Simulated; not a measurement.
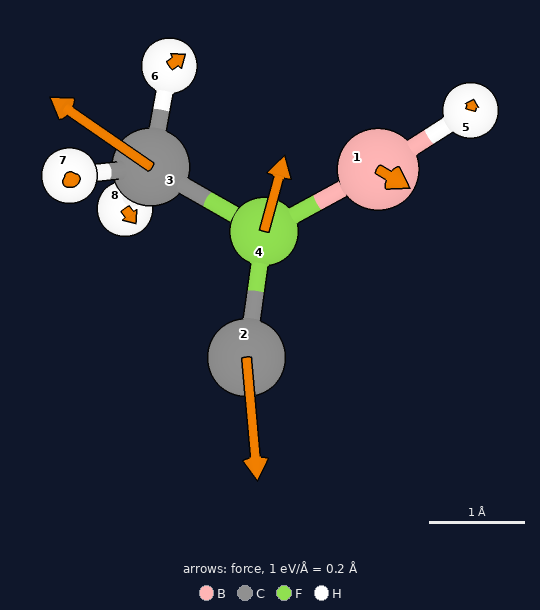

Starting geometry of C2H4BF with the computed forces as orange arrows. A ball-and-stick model, seen at a tilt.



Computed with RKS PBE-D4/def2-SVP.

The input:
```yaml
crystal:
  periodic: [false, false, false]
  atoms:
    - {symbol: B, position_ang: [-1.357480, 0.764674, -0.387954]}
    - {symbol: C, position_ang: [0.208484, -0.416515, -1.804177]}
    - {symbol: C, position_ang: [0.733967, -0.364606, 0.514122]}
    - {symbol: F, position_ang: [-0.189265, 0.021703, -0.583186]}
    - {symbol: H, position_ang: [-2.319387, 1.390026, -0.142567]}
    - {symbol: H, position_ang: [0.373700, 0.009017, 1.476350]}
    - {symbol: H, position_ang: [1.732931, 0.049833, 0.343169]}
    - {symbol: H, position_ang: [0.817061, -1.454142, 0.584254]}
basis:
  gaussian: {orbitals: def2-SVP}
hamiltonian: {xc: pbe, dispersion: d4}
relax: {f_tol: 0.03, max_steps: 250}
```

Command:
```bash
dft run in.yaml --threads 2 --pin off --events-out ev --progress --plain --max-ram 4352MiB
```

What follows when this structure is relaxed?

Answer. It isn't relaxed: the largest force vector, on C3, is 7.06 eV/Å. The final displacements have little in common with the starting forces (cosine between the two patterns 0.10). The atom that moves furthest after the best rigid fit is C2 (1.24 Å). By element the largest moves are C 1.24 Å, F 0.89 Å, B 0.62 Å, H 0.58 Å. Some distances before and after: C2–F4 1.357 → 2.446 Å, B1–C2 2.419 → 1.466 Å, B1–F4 1.398 → 1.672 Å, B1–H5 1.173 → 1.207 Å. New bonds form: B1–C2 (2.42 → 1.47 Å). Bonds break: C2–F4 (1.36 → 2.45 Å). Among the angles between lasting bonds that change: F4–B1–H5 175.9° → 108.2°, B1–F4–C3 123.7° → 115.8°, F4–C3–H7 110.7° → 104.8°. Among other motions, groups turn about C3–F4 by about 60°. Over 28 accepted moves (31 points after the start) the energy falls by 10.687 eV. Largest force component: 6.6 eV/Å at the start, 0.018 eV/Å at the end. The line search rejected the trial steps at points 16, 26, 30 of the run, counted from 0.

The run behind this (8 atoms in its input) needed 45 s of wall time on 2 threads of Arm Neoverse V1. The host was shared with other jobs. The program was a development build.
